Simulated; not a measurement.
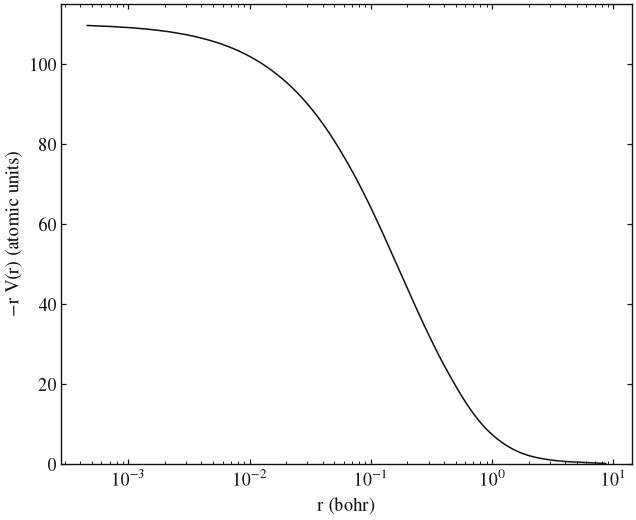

A free Ds atom in the configuration [Rn] 5f14 6d9 7s1. Level of theory: scalar-relativistic Kohn-Sham, PBE, spin-unpolarised, spherical densities, finite nucleus. Computed with the in-house radial solver.

The plot shows the screened charge −r V(r) of the Kohn-Sham potential.

### What does the plot show?

Close to the nucleus it reaches 110, near the nuclear charge 110; inside the finite nucleus, left of the plot, it would fall to zero. It falls through 55, midway between the nuclear and the ionic charge, at r = 0.14 bohr, and stands at 0.14 at the end of the plot (r = 8.7 bohr); the net charge is 0. The exact potential would level off one unit above the net charge.

Run time: the run behind this needed 0.2 s of wall time on one thread of Arm Neoverse V2. The host was shared with other jobs.
